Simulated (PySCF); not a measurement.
**Solver options tried on CaB**

Do solver options change the result for CaB, or only the number of cycles?

Method: method and basis as typed in the scripts; program: PySCF 2.14.0.

5 further runs of the same task are left out: 5 that didn't finish.

### 1 The system as given

CaB: 2 atoms, charge 0, spin multiplicity 2.

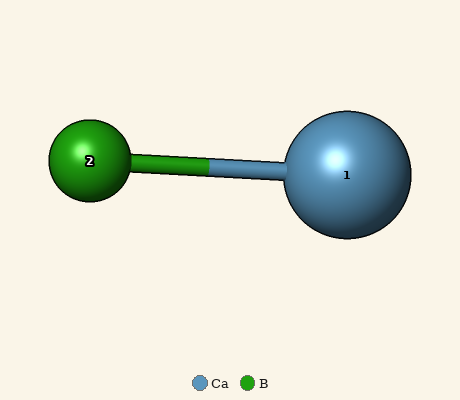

Start geometry, drawn with calcium blue, boron green; atoms are numbered from 1 in the order of the file.

### 2 Base script

The input, input.py:

```python
from pyscf import gto, scf, mcscf

mol = gto.M(
    atom='Ca 0 0 0; B 0 0 2.766',
    basis='sbkjc',
    ecp={'Ca': 'sbkjc', 'B': 'sbkjc'},
    charge=0,
    spin=1,
    verbose=3,
)
mf = scf.ROHF(mol)
mf = mf.density_fit(auxbasis='def2-universal-jkfit')
mf.kernel()
mc = mcscf.CASSCF(mf, 6, 5)
mc.kernel()
mc.analyze()
mf.dip_moment()
print('orbital energies (hartree):', mf.mo_energy[..., max(0, mol.nelec[1]-3):mol.nelec[0]+3].round(4))
```

Started as:

```bash
OMP_NUM_THREADS=1 python input.py
```

The log of this run is left out.

In short: E(SCF) = -3.127236 Eh, E(CAS) − E(SCF) = -0.04437 Eh, μ = 0.97 D (of the SCF density).

The bond length is a typed value, not an optimised one.

### 3 Second-order solver on

Variant 1 changes second-order solver: off → on.

Changes to input.py since step 2:

```diff
@@ -12,2 +12,3 @@
 mf = mf.density_fit(auxbasis='def2-universal-jkfit')
+mf = mf.newton()
 mf.kernel()
```

Started as:

```bash
OMP_NUM_THREADS=1 python input.py
```

What it wrote:

```text
converged SCF energy = -3.1272363988612
CASSCF energy = -3.17160230312110
CASCI E = -3.17160230312110  E(CI) = -4.31949213158097  S^2 = 0.7500000
Dipole moment(X, Y, Z, Debye): -0.00000, -0.00000, -0.96613
orbital energies (hartree): [-0.512  -0.1945 -0.0889  0.0074  0.0112  0.0302]
```

Wall time 1.9 s (1 thread of Arm Neoverse V1, shared host).

Result: E(SCF) = -3.127236 Eh (no change), E(CAS) − E(SCF) = -0.04437 Eh, μ = 0.97 D (of the SCF density).

### 4 DIIS space 2

Variant 2 changes DIIS space: default → 2.

Changes to input.py since step 2:

```diff
@@ -12,2 +12,3 @@
 mf = mf.density_fit(auxbasis='def2-universal-jkfit')
+mf.diis_space = 2
 mf.kernel()
```

Started as:

```bash
OMP_NUM_THREADS=1 python input.py
```

What it wrote:

```text
converged SCF energy = -3.12723639878812
CASSCF energy = -3.17160230306461
CASCI E = -3.17160230306461  E(CI) = -4.31949213152448  S^2 = 0.7500000
Dipole moment(X, Y, Z, Debye): -0.00000, -0.00000, -0.96624
orbital energies (hartree): [-0.512  -0.1945 -0.0889  0.0074  0.0112  0.0302]
```

It took 1.8 s on 1 thread of Arm Neoverse V1, shared host.

Outcome: E(SCF) = -3.127236 Eh (no change), E(CAS) − E(SCF) = -0.04437 Eh, μ = 0.97 D (of the SCF density).

### 5 Initial guess 1e

Variant 3 changes initial guess: minao → 1e.

Changes to input.py since step 2:

```diff
@@ -12,2 +12,3 @@
 mf = mf.density_fit(auxbasis='def2-universal-jkfit')
+mf.init_guess = '1e'
 mf.kernel()
```

Started as:

```bash
OMP_NUM_THREADS=1 python input.py
```

What it wrote:

```text
converged SCF energy = -3.11188143074999
CASSCF energy = -3.14712008321631
CASCI E = -3.14712008321631  E(CI) = -4.29500991167618  S^2 = 0.7500000
Dipole moment(X, Y, Z, Debye): -0.00000,  0.00000, -2.79566
orbital energies (hartree): [-0.4939 -0.2271 -0.0864  0.0076  0.0076  0.0518]
```

It took 1.7 s on 1 thread of Arm Neoverse V1, shared host.

Result: E(SCF) = -3.111881 Eh (+0.4178 eV from the base), E(CAS) − E(SCF) = -0.03524 Eh, μ = 2.80 D (of the SCF density).

### 6 All runs together

```csv
run,E(SCF) (hartree),from base (eV),SCF dipole (D),after the SCF
base,-3.127236,0,0.97,CASSCF correlation -1.207 eV
second-order solver on,-3.127236,0.0000,0.97,CASSCF correlation -1.207 eV
DIIS space 2,-3.127236,0.0000,0.97,CASSCF correlation -1.207 eV
initial guess 1e,-3.111881,+0.4178,2.80,CASSCF correlation -0.959 eV
```

Wall time on 1 thread of Arm Neoverse V1, shared host, start-up included: base 1.9 s; second-order solver on 1.9 s; DIIS space 2 1.8 s; initial guess 1e 1.7 s.

What this shows: No change of the SCF energy comes from second-order solver on or DIIS space 2. With initial guess 1e the SCF ends in another solution, 0.42 eV higher: the path to self-consistency decides the state here.
